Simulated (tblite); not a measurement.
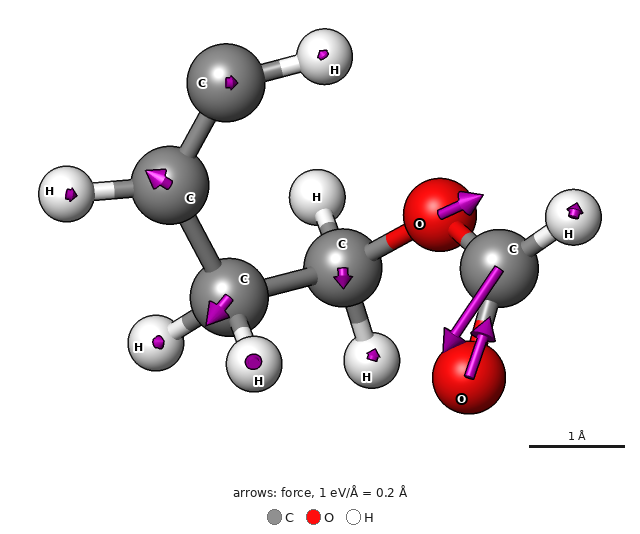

Starting geometry of C5H7O2 (multiplicity 2) with the computed forces as purple arrows. A ball-and-stick model, seen from a free direction.

Theory: GFN2-xTB geometry optimisation, gas phase (tblite 0.8.0). 

> What follows when this structure is relaxed?

It isn't relaxed: the largest force vector, on a C atom, is 5.43 eV/Å. The final displacements have little in common with the starting forces (cosine between the two patterns 0.15). The atom that moves furthest after the best rigid fit is an H atom (0.69 Å). By element the largest moves are H 0.69 Å, O 0.56 Å, C 0.34 Å. Some distances before and after: C–O 1.257 → 1.196 Å, C–O 1.361 → 1.319 Å, C–C 1.490 → 1.526 Å, C–H 1.071 → 1.103 Å. Among the angles between lasting bonds that change: C–C–H 129.3° → 140.8°, O–C–H 119.5° → 108.7°, C–O–C 127.4° → 116.9°. Over 76 geometry steps the energy falls by 0.571 eV. Cost: 0.29 s on 1 thread of Arm Neoverse V2, on a shared host.
